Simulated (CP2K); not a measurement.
# GFN1-xTB run of CH9BSi3 (SMILES C[SiH]1[SiH2]B1[SiH3])

What is the vertical electron affinity of CH9BSi3 at GFN1-xTB? 

The calculation is run with CP2K 2026.2.

3 further runs of the same task are left out: 3 set aside as unsound or not needed.

## (1) The system as given

The species is CH9BSi3 (14 atoms), meant as a singlet with charge 0. As SMILES, `C[SiH]1[SiH2]B1[SiH3]`. Geometry: a rough force-field guess.

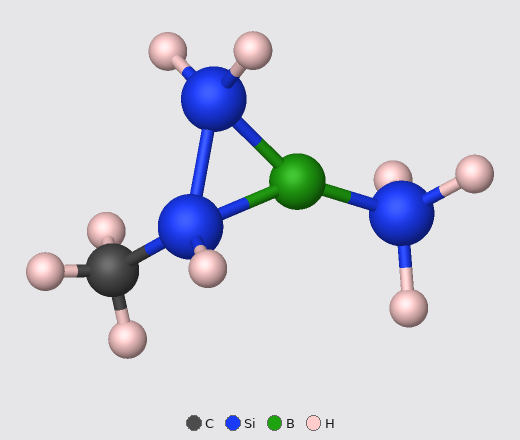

The structure, seen from a chosen angle (carbon dark grey, silicon blue, boron green, hydrogen pink).

## (2) The energy at GFN1-xTB

File job.inp:

```
&GLOBAL
  PROJECT_NAME job
  RUN_TYPE ENERGY
  PRINT_LEVEL MEDIUM
&END

&FORCE_EVAL
  METHOD QS
  &DFT
    # Quickstep
    &QS
      METHOD XTB
      EPS_DEFAULT 1.0E-10
      &XTB
        GFN_TYPE TBLITE
        &TBLITE
          METHOD GFN1
        &END
        CHECK_ATOMIC_CHARGES F
      &END
    &END
    &POISSON
      PERIODIC NONE
      POISSON_SOLVER ANALYTIC
    &END
    # SCF settings
    &SCF
      SCF_GUESS ATOMIC
      EPS_SCF 1.0E-06
      MAX_SCF 150
      ADDED_MOS 4
      &DIAGONALIZATION
        ALGORITHM STANDARD
      &END
      &MIXING
        METHOD DIRECT_P_MIXING
        ALPHA 0.4
      &END
    &END
    &PRINT
      &MOMENTS
        PERIODIC F
        REFERENCE COM
        MAX_MOMENT 1
      &END
      &MO ON
        ENERGIES T
        OCCUPATION_NUMBERS T
        NDIGITS 6
        &EACH
          QS_SCF 0
        &END
        ADD_LAST NUMERIC
      &END
      &HIRSHFELD OFF
      &END
    &END
  &END
  # structure
  &SUBSYS
    &CELL
      ABC 12.2 12.9 13.2
      PERIODIC NONE
    &END
    &COORD
      C     -1.619700     1.507800     0.502500
      Si    -0.827300    -0.009200     1.074000
      Si     1.153300     0.189900     1.460400
      B      0.623800    -0.623500    -0.260700
      Si     0.962800    -1.442400    -1.990700
      H     -2.442300     1.307900    -0.261100
      H     -0.895900     2.235600     0.034200
      H     -2.107200     2.075300     1.348100
      H     -1.603700    -1.082800     1.709200
      H      1.804400     1.502200     1.253600
      H      1.802800    -0.827300     2.353500
      H      1.765300    -2.652500    -1.746700
      H      1.688700    -0.457100    -2.796700
      H     -0.317800    -1.753000    -2.650900
    &END
    &TOPOLOGY
      &CENTER_COORDINATES
      &END
    &END
  &END
&END
```

Command:

```console
$ OMP_NUM_THREADS=1 cp2k.psmp -i job.inp > job.out 2>&1
```

Output, shortened:

```text
CP2K| version string:                                       CP2K version 2026.2
[...]
 GLOBAL| Method name                                                        CP2K
[...]
 GLOBAL| Run type                                                         ENERGY
[...]
                             - Atoms:                                         14
[...]
                             - Spherical basis functions:                     53
[...]
 Number of electrons:                                                         28
[...]
  *** SCF run converged in    10 steps ***
[...]
  Fermi energy:                                                -0.36457034035124
[...]
 TB_DIPOLE| Moment [Debye]         -1.09859699       1.19124894       0.56834895
 TB_DIPOLE| Derivative [a.u.]       0.00000000       0.00000000       0.00000000
[...]
 ENERGY| Total FORCE_EVAL ( QS ) energy [hartree]            -13.783579835371192
[...]
```

It took 0.93 s on 1 thread of AMD EPYC 7B13 (Zen 3), shared host; peak memory 0.19 GiB.

## (3) The doublet anion at the same level

File job.inp:

```
&GLOBAL
   PROJECT_NAME job
   RUN_TYPE ENERGY
   PRINT_LEVEL MEDIUM
&END GLOBAL
&FORCE_EVAL
   METHOD QS
   &DFT
      CHARGE -1
      MULTIPLICITY 2
      SPIN_POLARIZED T
      # Quickstep
      &QS
         METHOD XTB
         EPS_DEFAULT 1.0E-10
         &XTB
            GFN_TYPE TBLITE
            &TBLITE
               METHOD GFN1
            &END TBLITE
            CHECK_ATOMIC_CHARGES F
         &END XTB
      &END QS
      # no periodic images
      &POISSON
         PERIODIC NONE
         POISSON_SOLVER ANALYTIC
      &END POISSON
      # self-consistent field
      &SCF
         SCF_GUESS ATOMIC
         EPS_SCF 1.0E-06
         MAX_SCF 150
         ADDED_MOS 2
         &DIAGONALIZATION
            ALGORITHM STANDARD
         &END DIAGONALIZATION
         &MIXING
            METHOD DIRECT_P_MIXING
            ALPHA 0.4
         &END MIXING
         &SMEAR ON
            METHOD FERMI_DIRAC
            ELECTRONIC_TEMPERATURE [K] 300
         &END SMEAR
      &END SCF
      &PRINT
         &MOMENTS
            PERIODIC F
            REFERENCE COM
            MAX_MOMENT 1
         &END MOMENTS
         &MO ON
            ENERGIES T
            OCCUPATION_NUMBERS T
            NDIGITS 6
            &EACH
               QS_SCF 0
            &END EACH
            ADD_LAST NUMERIC
         &END MO
         &HIRSHFELD OFF
         &END HIRSHFELD
      &END PRINT
   &END DFT
   &SUBSYS
      &CELL
         ABC 12.2 12.9 13.2
         PERIODIC NONE
      &END CELL
      &COORD
         C     -1.619700     1.507800     0.502500
         Si    -0.827300    -0.009200     1.074000
         Si     1.153300     0.189900     1.460400
         B      0.623800    -0.623500    -0.260700
         Si     0.962800    -1.442400    -1.990700
         H     -2.442300     1.307900    -0.261100
         H     -0.895900     2.235600     0.034200
         H     -2.107200     2.075300     1.348100
         H     -1.603700    -1.082800     1.709200
         H      1.804400     1.502200     1.253600
         H      1.802800    -0.827300     2.353500
         H      1.765300    -2.652500    -1.746700
         H      1.688700    -0.457100    -2.796700
         H     -0.317800    -1.753000    -2.650900
      &END COORD
      &TOPOLOGY
         &CENTER_COORDINATES
         &END CENTER_COORDINATES
      &END TOPOLOGY
   &END SUBSYS
&END FORCE_EVAL
```

Command:

```console
$ OMP_NUM_THREADS=1 cp2k.psmp -i job.inp -o job.out
```

Output, shortened:

```text
CP2K| version string:                                       CP2K version 2026.2
[...]
 GLOBAL| Method name                                                        CP2K
[...]
 GLOBAL| Run type                                                         ENERGY
[...]
                             - Atoms:                                         14
[...]
                             - Spherical basis functions:                     53
[...]
 Number of electrons:                                                         15
[...]
  *** SCF run converged in    13 steps ***
[...]
  Fermi energy:                                                -0.16548982879896
[...]
 TB_DIPOLE| Moment [Debye]         -1.85839260       1.69292773       0.84723950
 TB_DIPOLE| Derivative [a.u.]       0.00000000       0.00000000       0.00000000
[...]
 ENERGY| Total FORCE_EVAL ( QS ) energy [hartree]            -14.044588125552522
[...]
```

Run time: 0.97 s. Hardware: 1 thread of AMD EPYC 7B13 (Zen 3), shared host; peak memory 0.19 GiB.

## (4) Summary of results

At GFN1-xTB:

```
                                                  quantity         value
                             singlet CH9BSi3: total energy  -13.78358 Eh
singlet CH9BSi3: dipole moment (from atomic charges alone)        1.72 D
                              singlet CH9BSi3: HOMO energy     -10.29 eV
                              singlet CH9BSi3: LUMO energy      -9.56 eV
                            singlet CH9BSi3: HOMO–LUMO gap       0.73 eV
                               doublet anion: total energy  -14.04459 Eh
         doublet anion: HOMO energy (highest over α and β)      -4.70 eV
          doublet anion: LUMO energy (lowest over α and β)      -4.31 eV
         vertical electron affinity (to the doublet anion)      7.102 eV
```

What this shows: At fixed nuclei the extra electron is bound by 7.10 eV (685 kJ/mol). A minimal valence basis can't be trusted even for the sign of an electron affinity. No empirical shift is applied, and without it xTB methods put this difference several eV too high. The dipole (singlet CH9BSi3) comes from point charges on the atoms alone, without atomic dipoles, so it is partial.
